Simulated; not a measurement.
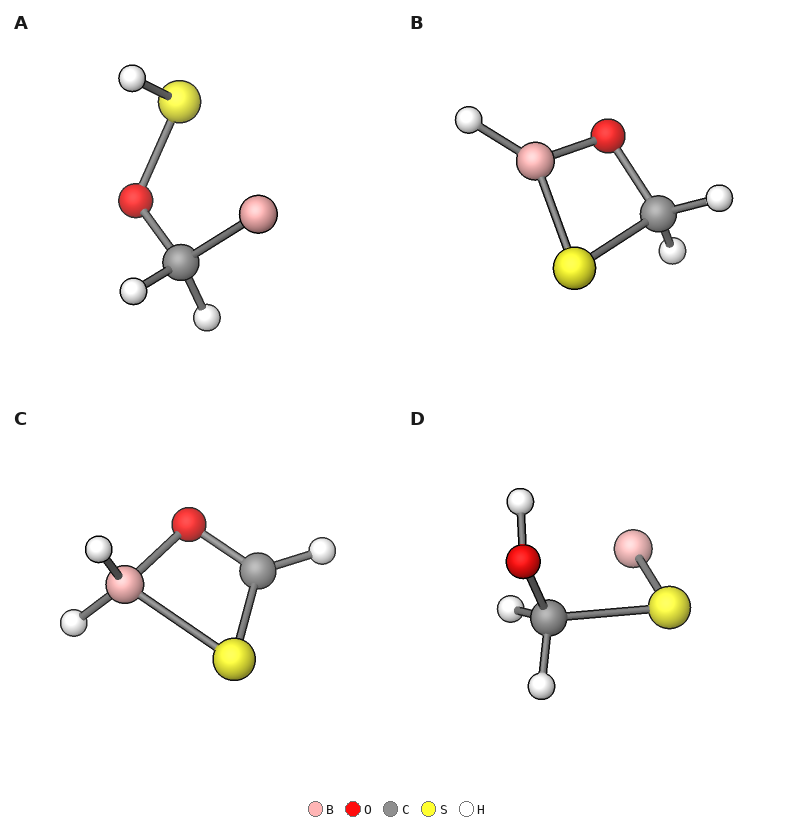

4 stationary structures of one formula. Geometries: PBE0-D4/def2-TZVP. Electronic energies: ωB97M-V/def2-TZVPP, without zero-point energy. No frequency run is at hand to confirm each as a minimum. Each is one conformer, not always the lowest.

Which structure is the most stable?

B is lowest (Cs); C lies 89.3 kJ/mol above it (Cs), D lies 365.0 kJ/mol above it (C1), A lies 569.9 kJ/mol above it (C1).

Timing: 4 timed runs behind this (wB97M-V/def2-TZVPP; inputs of 7 atoms) took 8 to 8.5 s of wall time each, on 2 threads of Arm Neoverse V2. The hosts were shared with other jobs. The program was a development build.
